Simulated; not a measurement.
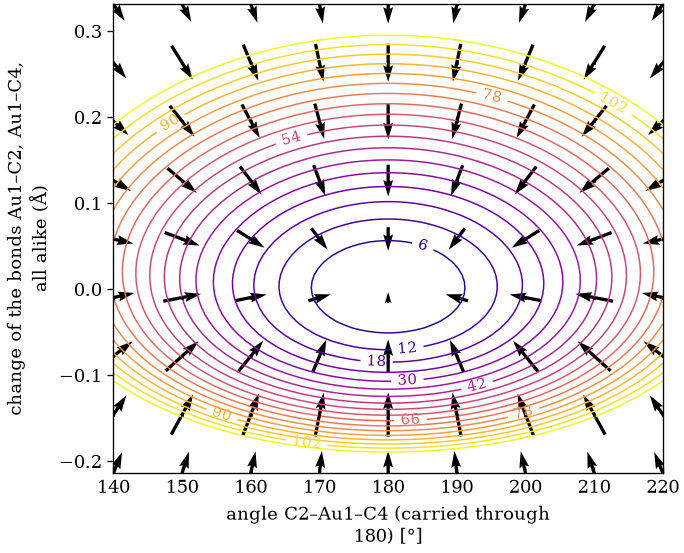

Energy landscape of Au(CO)(CN) (C₂AuNO). Coordinates scanned: (1) angle C2–Au1–C4 (carried through 180); (2) change of the bonds Au1–C2, Au1–C4, all alike. Nothing is relaxed (all other coordinates rigid). Grid: 9 × 9 points; 67 points were computed and 14 follow by symmetry. Points are written as (first, second). Energies are in kJ/mol, from the relaxed molecule at the same level. Computed with an electronic-structure code, RKS r2SCAN-D4/def2-TZVP.

In the figure: contour lines labelled in kJ/mol (none above 108), dots at the grid points, arrows along the force (downhill), their lengths compressed. Between grid points the surface is interpolated. 

Summarise what can be read from the map.

The lowest grid point is at (180°, −0.010 Å), 0.22 kJ/mol from the relaxed molecule at the same level. It is the only kind of minimum in the scanned range. The highest grid point, (220°, −0.214 Å), lies 227 kJ/mol above the lowest. Round the minimum the two coordinates are nearly uncoupled.

Grid values (kJ/mol):

```csv
"second ↓, first →",140,150,160,170,180,190,200,210,220
0.331,169,152,139,131,128,131,139,152,169
0.263,138,118,103,94,91,94,103,118,138
0.195,109,87,70,60,56,60,70,87,109
0.126,86,61,43,31,26,31,43,61,86
0.058,72,45,24,11,6,11,24,45,72
−0.010,72,42,19,5,0,5,19,42,72
−0.078,92,59,35,20,15,20,35,59,92
−0.146,140,106,80,65,59,65,80,106,140
−0.214,227,192,166,151,145,151,166,192,227
```

Each point was launched as `dft run input.yaml --threads 1 --pin off --max-ram 2560MiB --backend cpu --events-out ev --progress --plain --runs-dir out`. Time for the 67 points that were run: 11 min on 1 thread of Arm Neoverse V1, with other jobs on the host.
